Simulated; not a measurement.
**4 H2O + 1 SH2 in a periodic box: molecular dynamics**

Purpose: to see how the packed molecules move, order and perhaps react. The start is relaxed first. Runs: 300 steps of 0.75 fs under a Langevin thermostat at 300 K; 400 steps of 0.5 fs at constant energy, with velocities drawn for 300 K. The molecules were packed at random to 1.224 g/cm³.

Program: an electronic-structure code. Level of theory: DFT PBE+D3(BJ), plane waves, PAW, scalar-relativistic, no spin polarisation. These are calculated values, not measurements.

### Step 1. The structure to begin with

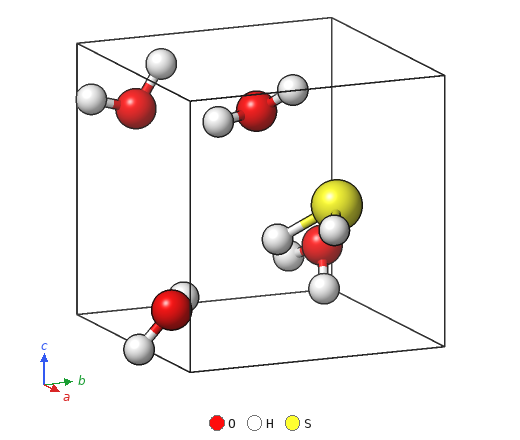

The starting structure, seen slightly off an axis (oxygen red, hydrogen white, sulfur yellow). Each atom of the cell is drawn once.

Coordinates:

```xyz
15
Lattice="5.2415 0.0000 0.0000 0.0000 5.2415 0.0000 0.0000 0.0000 5.2415" Properties=species:S:1:pos:R:3 pbc="T T T"
O     5.1906    1.0834    3.7722
H     5.2158    0.1545    4.0455
H     5.2593    1.5745    4.6042
O     4.1258    5.2057    0.8780
H     3.3561    5.7930    0.9056
H     3.9441    4.6162    0.1312
O     1.2954    4.3192    1.1143
H     0.4504    4.0047    0.7605
H     1.9401    4.0733    0.4347
O     2.4424    2.4599    4.1255
H     2.7398    1.5398    4.0698
H     3.1357    2.8995    4.6395
S     4.6852    3.1177    2.7243
H     4.0373    2.1845    2.0147
H     5.8784    2.5355    2.5474
```

### Step 2. Preparing the start

Input file input.yaml:

```yaml
accuracy: low
crystal:
  lattice:
    - [5.241483, 0.0, 0.0]
    - [0.0, 5.241483, 0.0]
    - [0.0, 0.0, 5.241483]
  atoms:
    - { symbol: O, position: [0.9902959, 0.2066932, 0.719674] }
    - { symbol: H, position: [0.9951042, 0.0294836, 0.7718315] }
    - { symbol: H, position: [1.0033925, 0.3003846, 0.8784101] }
    - { symbol: O, position: [0.7871519, 0.9931725, 0.1675018] }
    - { symbol: H, position: [0.6402984, 1.1052125, 0.1727739] }
    - { symbol: H, position: [0.7524862, 0.8807084, 0.0250348] }
    - { symbol: O, position: [0.2471364, 0.8240487, 0.2126019] }
    - { symbol: H, position: [0.0859298, 0.7640369, 0.1450909] }
    - { symbol: H, position: [0.3701485, 0.7771306, 0.0829352] }
    - { symbol: O, position: [0.4659719, 0.4693072, 0.7870944] }
    - { symbol: H, position: [0.5227154, 0.2937689, 0.7764536] }
    - { symbol: H, position: [0.5982522, 0.5531835, 0.8851425] }
    - { symbol: S, position: [0.8938629, 0.5948098, 0.5197632] }
    - { symbol: H, position: [0.7702559, 0.4167681, 0.3843804] }
    - { symbol: H, position: [1.1215219, 0.4837328, 0.4860092] }
basis:
  ecutwfc: 420.0
kpoints:
  mp_grid: { grid: [1, 1, 1] }
hamiltonian:
  xc: pbe
  dispersion: d3bj
scf:
  occupations: { method: fermi_dirac, width: 0.05 }
  lower_state_search: "off"
relax:
  f_tol: 0.3
  max_steps: 15
  adjacent_minimum: "off"
```

Started as:

```sh
dft run input.yaml --threads 1 --pin off --max-ram 3072MiB --backend cpu --events-out ev --progress --plain --runs-dir out
```

Standard output, cut to the lines that bear on the results:

```text
Warning: RAYON_NUM_THREADS=1 ignored (pool sized by the plan → 1); use --threads N
[...]
Pseudopotentials: kind: paw
Pseudopotential: O, paw, valence charge 6, recommended cutoff 420 eV (normal), O.paw
Pseudopotential: H, paw, valence charge 1, recommended cutoff 420 eV (normal), H.paw
Pseudopotential: S, paw, valence charge 6, recommended cutoff 420 eV (normal), S.paw
Functional definition: PBE
[...]
Crystal: 15 atoms, lattice volume = 144.000 Å³
Basis set: ecut = 420 eV, 2801 PW (Γ), exchange–correlation on 72×72×72 points (8 copies of the dense FFT grid, shifted against one another)
Bands: 35, of which v1, the nominal top of the filled ones, is band 20 counted from 1 (19 counted from 0)
Symmetry: 1 space group operations
Space group: P1 (ITA 1), of the structure as read, at distance tolerance 5.2e-5 Å
k-points: 1
[...]
SCF iter   1: F=—  HF=-3329.278492 eV  |F-HF|=—  |Δ(HF+E_count)|=         —  Δρ=7.20e-3  dr2=1.10e-1  ethr=1.77e-3  ⟨swp⟩=5.0  Hψ=166  notcnv=0  defer=6
[...]
relax step   1: F+E_penalty+E_count = -3329.24053923 eV  Δ(F+E_penalty+E_count) = +0.000e0 eV  max|allowed force component| = 2.258e0 eV/Å  Δτ_max = 0.0000 Å  (6 SCF iters, dr2 threshold 1.00e-4 eV, accepted)
[...]
relax step   2: F+E_penalty+E_count = -3330.37022726 eV  Δ(F+E_penalty+E_count) = -1.130e0 eV  max|allowed force component| = 1.787e0 eV/Å  Δτ_max = 0.1959 Å  (6 SCF iters, dr2 threshold 1.00e-4 eV, accepted)
[...]
relax step   3: F+E_penalty+E_count = -3330.93127262 eV  Δ(F+E_penalty+E_count) = -5.610e-1 eV  max|allowed force component| = 2.600e0 eV/Å  Δτ_max = 0.1963 Å  (6 SCF iters, dr2 threshold 1.00e-4 eV, accepted)
```

### Step 3. The log goes on: start relaxed

The log, continued:

```text
preconditioner: auto → Resta (q_TF=auto, 2.204 Å⁻¹)  ε∞=2.4  [insulator: Δε(μ)=3.747 eV  Ē_g=16.427 eV  σ=0.050 eV  W_gap=1.00  n_scr=26 (ndim 8)  ℏωp=19.6 eV  f_vac=0.175  D(μ)=0.00/eV (n_scr^D=0)  ε∞_Penn≈2.4]
relax step   4: F+E_penalty+E_count = -3331.45736466 eV  Δ(F+E_penalty+E_count) = -5.261e-1 eV  max|allowed force component| = 1.609e0 eV/Å  Δτ_max = 0.1950 Å  (7 SCF iters, dr2 threshold 1.00e-4 eV, accepted)
preconditioner: auto → Resta (q_TF=auto, 2.204 Å⁻¹)  ε∞=2.4  [insulator: Δε(μ)=4.159 eV  Ē_g=16.504 eV  σ=0.050 eV  W_gap=1.00  n_scr=26 (ndim 8)  ℏωp=19.6 eV  f_vac=0.181  D(μ)=0.00/eV (n_scr^D=0)  ε∞_Penn≈2.4]
relax step   5: F+E_penalty+E_count = -3331.88482684 eV  Δ(F+E_penalty+E_count) = -4.275e-1 eV  max|allowed force component| = 1.358e0 eV/Å  Δτ_max = 0.1913 Å  (7 SCF iters, dr2 threshold 1.00e-4 eV, accepted)
preconditioner: auto → Resta (q_TF=auto, 2.204 Å⁻¹)  ε∞=2.4  [insulator: Δε(μ)=4.434 eV  Ē_g=16.615 eV  σ=0.050 eV  W_gap=1.00  n_scr=26 (ndim 8)  ℏωp=19.6 eV  f_vac=0.191  D(μ)=0.00/eV (n_scr^D=0)  ε∞_Penn≈2.4]
relax step   6: F+E_penalty+E_count = -3332.23341540 eV  Δ(F+E_penalty+E_count) = -3.486e-1 eV  max|allowed force component| = 1.706e0 eV/Å  Δτ_max = 0.1918 Å  (7 SCF iters, dr2 threshold 1.00e-4 eV, accepted)
preconditioner: auto → Resta (q_TF=auto, 2.204 Å⁻¹)  ε∞=2.4  [insulator: Δε(μ)=4.631 eV  Ē_g=16.696 eV  σ=0.050 eV  W_gap=1.00  n_scr=26 (ndim 8)  ℏωp=19.6 eV  f_vac=0.197  D(μ)=0.00/eV (n_scr^D=0)  ε∞_Penn≈2.4]
relax step   7: F+E_penalty+E_count = -3332.52854984 eV  Δ(F+E_penalty+E_count) = -2.951e-1 eV  max|allowed force component| = 1.450e0 eV/Å  Δτ_max = 0.1949 Å  (6 SCF iters, dr2 threshold 1.00e-4 eV, accepted)
preconditioner: auto → Resta (q_TF=auto, 2.204 Å⁻¹)  ε∞=2.4  [insulator: Δε(μ)=4.775 eV  Ē_g=16.760 eV  σ=0.050 eV  W_gap=1.00  n_scr=26 (ndim 8)  ℏωp=19.6 eV  f_vac=0.201  D(μ)=0.00/eV (n_scr^D=0)  ε∞_Penn≈2.4]
relax step   8: F+E_penalty+E_count = -3332.78208562 eV  Δ(F+E_penalty+E_count) = -2.535e-1 eV  max|allowed force component| = 8.162e-1 eV/Å  Δτ_max = 0.1994 Å  (6 SCF iters, dr2 threshold 1.00e-4 eV, accepted)
preconditioner: auto → Resta (q_TF=auto, 2.204 Å⁻¹)  ε∞=2.4  [insulator: Δε(μ)=4.865 eV  Ē_g=16.812 eV  σ=0.050 eV  W_gap=1.00  n_scr=26 (ndim 8)  ℏωp=19.6 eV  f_vac=0.204  D(μ)=0.00/eV (n_scr^D=0)  ε∞_Penn≈2.4]
relax step   9: F+E_penalty+E_count = -3332.96238748 eV  Δ(F+E_penalty+E_count) = -1.803e-1 eV  max|allowed force component| = 5.893e-1 eV/Å  Δτ_max = 0.1976 Å  (5 SCF iters, dr2 threshold 1.00e-4 eV, accepted)
preconditioner: auto → Resta (q_TF=auto, 2.204 Å⁻¹)  ε∞=2.3  [insulator: Δε(μ)=4.935 eV  Ē_g=16.882 eV  σ=0.050 eV  W_gap=1.00  n_scr=26 (ndim 8)  ℏωp=19.6 eV  f_vac=0.208  D(μ)=0.00/eV (n_scr^D=0)  ε∞_Penn≈2.3]
relax step  10: F+E_penalty+E_count = -3333.09056888 eV  Δ(F+E_penalty+E_count) = -1.282e-1 eV  max|allowed force component| = 4.349e-1 eV/Å  Δτ_max = 0.2000 Å  (6 SCF iters, dr2 threshold 1.00e-4 eV, accepted)
preconditioner: auto → Resta (q_TF=auto, 2.204 Å⁻¹)  ε∞=2.3  [insulator: Δε(μ)=4.908 eV  Ē_g=16.914 eV  σ=0.050 eV  W_gap=1.00  n_scr=26 (ndim 8)  ℏωp=19.6 eV  f_vac=0.209  D(μ)=0.00/eV (n_scr^D=0)  ε∞_Penn≈2.3]
relax step  11: F+E_penalty+E_count = -3333.17339542 eV  Δ(F+E_penalty+E_count) = -8.283e-2 eV  max|allowed force component| = 3.448e-1 eV/Å  Δτ_max = 0.1911 Å  (6 SCF iters, dr2 threshold 9.86e-5 eV, accepted)
preconditioner: auto → Resta (q_TF=auto, 2.204 Å⁻¹)  ε∞=2.3  [insulator: Δε(μ)=4.902 eV  Ē_g=17.000 eV  σ=0.050 eV  W_gap=1.00  n_scr=26 (ndim 8)  ℏωp=19.6 eV  f_vac=0.217  D(μ)=0.00/eV (n_scr^D=0)  ε∞_Penn≈2.3]
[...]
SCF 12 converged in 8 iterations: F = -3333.189587 eV  dr2 = 2.91e-8
relax step  12: F+E_penalty+E_count = -3333.18958701 eV  Δ(F+E_penalty+E_count) = -1.619e-2 eV  max|allowed force component| = 1.736e-1 eV/Å  Δτ_max = 0.2000 Å  (8 SCF iters, accepted)
SCF converged after 8 iterations
Free energy (F): -3333.189587 eV
Harris-Foulkes:  -3333.189587 eV  (|F-HF|=2.05e-8)
Internal energy: -3333.189587 eV  (E = F + TS)
E sigma→0 (E₀):  -3333.189587 eV
Fermi energy:    1.223396 eV
--- Per-component energies (eV) ---
  E_band       = -324.225097
  E_kinetic    = 948.023854
  E_local      = -2637.596058  (includes V_loc(G=0)·N_el)
  E_nonlocal   = 237.970457
  E_hartree    = 930.974348
  E_xc         = -479.982070
  E_vxc        = -577.111494  (∫ρ·V_xc dr)
  E_paw        = -1240.615519  (= ΣΔE_a)
  E_vpaw       = -157.460229  (= ΣTr[D̂ρ^β])
  E_aug_tail   = -0.001564  (compensation charges beyond the density's cutoff)
  E_ewald      = -1091.232848
  E_disp       = -0.730186  (pairwise vdW)
  E_smearing   = -0.000000  (= −TS)
  E_closure    = 0.000000  (closes the sum)
  Σ components = -3333.189587   (vs F -3333.189587, Δ=0.00e0)
--- Forces (eV/Å), atoms counted from 1 ---
  atom   1  O      0.07469461     0.06205053     0.12665063
  atom   2  H     -0.15782552     0.08632286    -0.17361164
  atom   3  H      0.07427765    -0.04863479    -0.13488943
  atom   4  O     -0.09949088     0.00188282    -0.02341145
  atom   5  H      0.03759904    -0.00497746     0.04196206
  atom   6  H     -0.01921441    -0.03889720     0.07652008
  atom   7  O      0.11641169     0.03858213     0.12002690
  atom   8  H     -0.03846637    -0.06246969     0.05666731
  atom   9  H     -0.00159606    -0.09358541    -0.08687312
  atom  10  O      0.06552977     0.11776056     0.01349965
  atom  11  H     -0.08242086    -0.12199634    -0.07295890
  atom  12  H      0.06551851     0.00505425     0.02565976
  atom  13  S      0.07067019     0.04418559     0.05857608
  atom  14  H      0.03181261     0.01674284    -0.02167339
  atom  15  H     -0.13755083    -0.00203029    -0.00606868
  max |Σ_I F_I| component: 7.59e-5 eV/Å
--- Relaxed structure (12 steps of the walk, 12 accepted, 0 SCFs on fresh bases) ---
  F+E_penalty+E_count = -3333.18958701 eV   max|allowed force component| = 1.736e-1 eV/Å
  atoms:
    - { symbol: O, position: [1.0886045283351982, 0.08152209229153695, 0.7646704485757416] }
    - { symbol: H, position: [1.188552283261169, -0.025664849363766513, 0.8867674475716959] }
    - { symbol: H, position: [0.9430236796851036, 0.13072294241071472, 0.8765236739783396] }
    - { symbol: O, position: [0.7488278154130104, 1.1470375474072823, 0.14407679536701162] }
    - { symbol: H, position: [0.5795606609979931, 1.0637107946834423, 0.13297402973945222] }
    - { symbol: H, position: [0.8397144604014024, 1.0226126550300285, 0.2515758968087156] }
    - { symbol: O, position: [0.3433309008529687, 0.8251481566879922, 0.13284016908013063] }
    - { symbol: H, position: [0.20102015943875387, 0.784202737341757, 0.24802284303678046] }
    - { symbol: H, position: [0.36370731435065956, 0.6757817886128137, 0.015138798761977573] }
    - { symbol: O, position: [0.36620879202670703, 0.49454430936220894, 0.7638094067222434] }
    - { symbol: H, position: [0.2833294370202167, 0.32142892319559535, 0.7615538307378785] }
    - { symbol: H, position: [0.5311772380188933, 0.49459070970885105, 0.6741448874830376] }
    - { symbol: S, position: [0.8580426942718701, 0.6556490675324479, 0.4677666211876585] }
    - { symbol: H, position: [0.822271251434123, 0.44094897098536223, 0.3232563707905993] }
    - { symbol: H, position: [1.0871527844919315, 0.580205454113733, 0.571576180158738] }
```

Run time: 8.7 s. Hardware: 1 thread of an Arm CPU, shared host; peak memory 0.28 GiB.

Step by step:

| step | energy from step 1 (eV/cell) | largest force component (eV/Å) |
| --- | --- | --- |
| 1 | 0.0000 | 2.2578 |
| 2 | -1.1297 | 1.7873 |
| 3 | -1.6907 | 2.6002 |
| 4 | -2.2168 | 1.6087 |
| 5 | -2.6443 | 1.3583 |
| 6 | -2.9929 | 1.7059 |
| 7 | -3.2880 | 1.4499 |
| 8 | -3.5415 | 0.8162 |
| 9 | -3.7218 | 0.5893 |
| 10 | -3.8500 | 0.4349 |
| 11 | -3.9329 | 0.3448 |
| 12 | -3.9490 | 0.1736 |

Step 1 is the start.

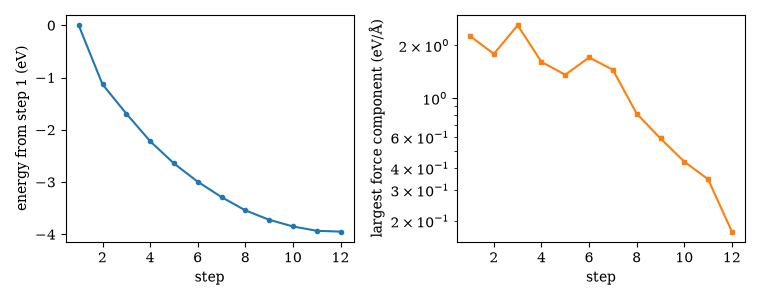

Energy and largest force along the relaxation.

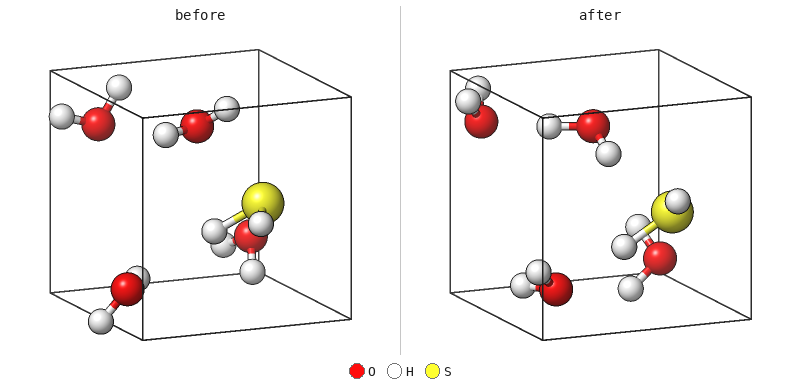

The structure before (left) and after (right), drawn at the same scale. Each atom of the cell is drawn once.

Largest move: H6, 1.47 Å.

### Step 4. Run 1

300 steps of 0.75 fs under a Langevin thermostat at 300 K, from the relaxed start. H is given a mass of 2.014 u.

Input file input.yaml:

```yaml
accuracy: low
crystal:
  lattice:
    - [5.241483, 0.0, 0.0]
    - [0.0, 5.241483, 0.0]
    - [0.0, 0.0, 5.241483]
  atoms:
    - { symbol: O, position: [1.08860453, 0.08152209, 0.76467045] }
    - { symbol: H, position: [1.18855228, -0.02566485, 0.88676745] }
    - { symbol: H, position: [0.94302368, 0.13072294, 0.87652367] }
    - { symbol: O, position: [0.74882782, 1.14703755, 0.1440768] }
    - { symbol: H, position: [0.57956066, 1.06371079, 0.13297403] }
    - { symbol: H, position: [0.83971446, 1.02261266, 0.2515759] }
    - { symbol: O, position: [0.3433309, 0.82514816, 0.13284017] }
    - { symbol: H, position: [0.20102016, 0.78420274, 0.24802284] }
    - { symbol: H, position: [0.36370731, 0.67578179, 0.0151388] }
    - { symbol: O, position: [0.36620879, 0.49454431, 0.76380941] }
    - { symbol: H, position: [0.28332944, 0.32142892, 0.76155383] }
    - { symbol: H, position: [0.53117724, 0.49459071, 0.67414489] }
    - { symbol: S, position: [0.85804269, 0.65564907, 0.46776662] }
    - { symbol: H, position: [0.82227125, 0.44094897, 0.32325637] }
    - { symbol: H, position: [1.08715278, 0.58020545, 0.57157618] }
basis:
  ecutwfc: 420.0
kpoints:
  mp_grid: { grid: [1, 1, 1] }
hamiltonian:
  xc: pbe
  dispersion: d3bj
scf:
  occupations: { method: fermi_dirac, width: 0.05 }
  lower_state_search: "off"
md:
  timestep: 0.75
  n_steps: 300
  ensemble: nvt_langevin
  temperature: 300.0
  initial_velocities: maxwell_boltzmann
  seed: 146448
  friction: 0.02
  masses: [{ species: H, mass: 2.014 }]
```

Started as:

```sh
dft run input.yaml --threads 1 --pin off --max-ram 3072MiB --backend cpu --events-out ev --progress --plain --runs-dir out
```

Standard output, cut to the lines that bear on the results:

```text
Warning: md: disabling space-group detection — thermal motion breaks the input geometry's symmetry, so no spatial operation reduces the k-mesh or symmetrises the density; time reversal is kept, so that k and −k are solved as one point where they differ and the mesh holds both, and exact [...]
Warning: RAYON_NUM_THREADS=1 ignored (pool sized by the plan → 1); use --threads N
[...]
Pseudopotentials: kind: paw
Pseudopotential: O, paw, valence charge 6, recommended cutoff 420 eV (normal), O.paw
Pseudopotential: H, paw, valence charge 1, recommended cutoff 420 eV (normal), H.paw
[...]
md step     0: t =     0.00 fs  T =   280.0 K  F+E_penalty+E_count = -3333.18958702 eV  E_kin = 0.542892 eV  (8 SCF iters)
[...]
md step     3: t =     2.25 fs  T =   179.8 K  F+E_penalty+E_count = -3332.98354501 eV  E_kin = 0.348590 eV  (7 SCF iters)
[...]
md step     6: t =     4.50 fs  T =   174.9 K  F+E_penalty+E_count = -3332.91549183 eV  E_kin = 0.339168 eV  (6 SCF iters)
[...]
md step     9: t =     6.75 fs  T =   267.1 K  F+E_penalty+E_count = -3333.00223444 eV  E_kin = 0.517863 eV  (6 SCF iters)
md step    10: t =     7.50 fs  T =   266.9 K  F+E_penalty+E_count = -3332.95728482 eV  E_kin = 0.517573 eV  (7 SCF iters)
md step    11: t =     8.25 fs  T =   219.5 K  F+E_penalty+E_count = -3332.87856100 eV  E_kin = 0.425559 eV  (5 SCF iters)
```

### Step 5. The output, continued: dynamics from the start

The log, continued, cut to the lines that bear on the results:

```text
md step    12: t =     9.00 fs  T =   174.8 K  F+E_penalty+E_count = -3332.80089172 eV  E_kin = 0.338848 eV  (6 SCF iters)
[...]
md step    28: t =    21.00 fs  T =   229.0 K  F+E_penalty+E_count = -3332.81341518 eV  E_kin = 0.443980 eV  (5 SCF iters)
[...]
md step    44: t =    33.00 fs  T =   306.7 K  F+E_penalty+E_count = -3332.87714734 eV  E_kin = 0.594703 eV  (6 SCF iters)
[...]
  atom   3  H      0.99734382     0.46912670    -0.46113921
  atom   4  O      0.00025213    -0.08428306    -0.48018340
  atom   5  H      0.31204888    -0.01533574     0.21094582
  atom   6  H     -0.15695004     0.43059724    -0.12389117
  atom   7  O      0.20727581    -0.20852710    -0.67881911
  atom   8  H     -0.39271762    -0.24457334     0.35230222
[...]
--- MD trajectory: 300 steps, t = 0.0 → 225.0 fs ---
  final state: T = 273.0 K   F+E_penalty+E_count = -3332.68626796 eV   E_kin = 0.529355 eV
```

Run time: 2.4 min. Hardware: 1 thread of an Arm CPU, shared host; peak memory 0.28 GiB.

### Step 6. Frames and traces

One step in 22; energies are changes from step 0; msd is the mean square displacement from the start, the centre of mass held:

| time (fs) | T (K) | potential energy change (meV/atom) | msd H (Å²) | msd O (Å²) | msd S (Å²) |
| --- | --- | --- | --- | --- | --- |
| 0.0 | 280 | 0.0 | 0.000 | 0.000 | 0.000 |
| 16.5 | 143 | 34.2 | 0.020 | 0.004 | 0.002 |
| 33.0 | 307 | 20.8 | 0.014 | 0.010 | 0.004 |
| 49.5 | 152 | 27.4 | 0.035 | 0.009 | 0.010 |
| 66.0 | 329 | 22.5 | 0.030 | 0.014 | 0.012 |
| 82.5 | 243 | 44.8 | 0.041 | 0.018 | 0.010 |
| 99.0 | 364 | 27.0 | 0.047 | 0.027 | 0.030 |
| 115.5 | 266 | 46.5 | 0.063 | 0.031 | 0.047 |
| 132.0 | 440 | 37.0 | 0.060 | 0.036 | 0.046 |
| 148.5 | 338 | 33.8 | 0.053 | 0.030 | 0.019 |
| 165.0 | 296 | 35.1 | 0.052 | 0.030 | 0.007 |
| 181.5 | 316 | 29.8 | 0.081 | 0.031 | 0.004 |
| 198.0 | 325 | 26.6 | 0.057 | 0.038 | 0.005 |
| 214.5 | 232 | 28.5 | 0.032 | 0.036 | 0.008 |
| 225.0 | 273 | 33.6 | 0.048 | 0.040 | 0.009 |

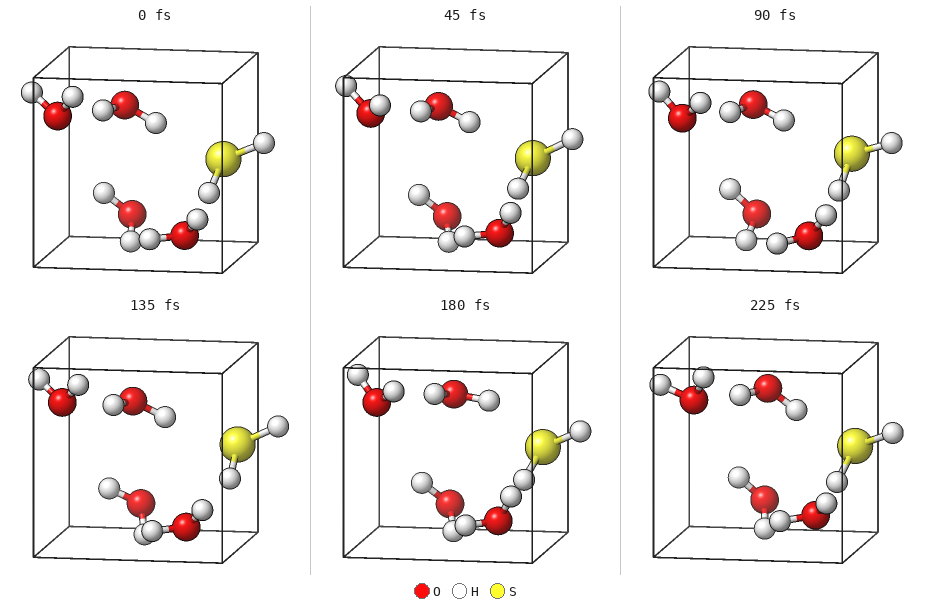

The system at six times, viewed slightly off an axis. Each atom of the cell is drawn once. Atoms are followed across the cell's faces. Sticks are the contacts of the first frame, kept unless stretched by 40 %.

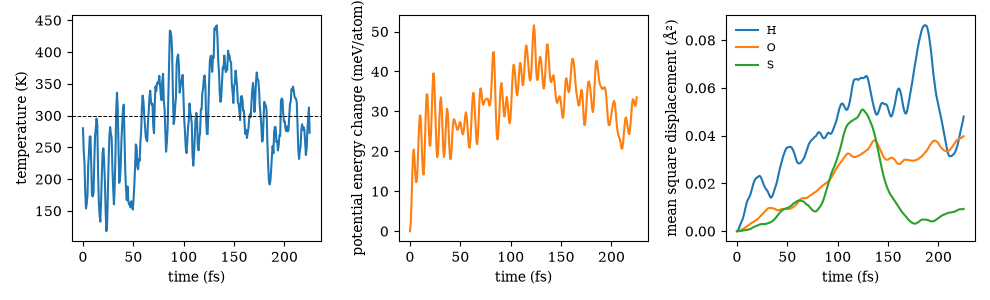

Traces against time; each panel has its own scale. The dashed line is the set temperature.

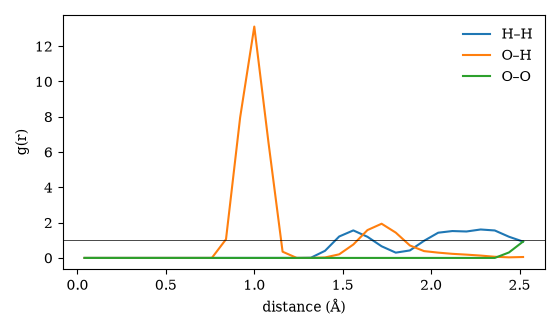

Pair distribution functions over the second half of the run, in bins of 0.08 Å, lightly smoothed, out to 2.6 Å.

First peaks of g(r) (not always the tallest), and, where a minimum follows, the mean number of second-named atoms round a first-named one up to the next minimum:

| pair | peak (Å) | height | minimum (Å) | neighbours |
| --- | --- | --- | --- | --- |
| H–H | 1.56 | 1.6 | 1.80 | 0.8 |
| O–H | 1.00 | 13.1 | 1.24 | 2.0 |

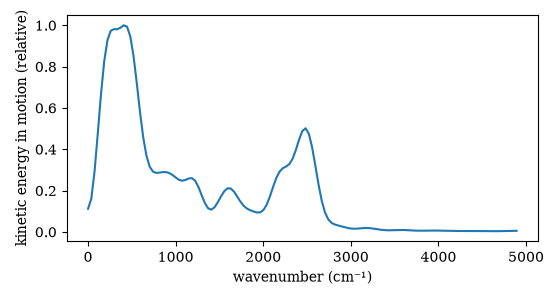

Power spectrum of the mass-weighted velocities; a run of 225 fs resolves no finer than about 300 cm⁻¹.

Maxima of the velocity power spectrum (cm⁻¹, relative height; resolution about 300 cm⁻¹): 300 (98), 410 (100), 890 (29), 1190 (26), 2480 (50).

[end of part 1 of 3]
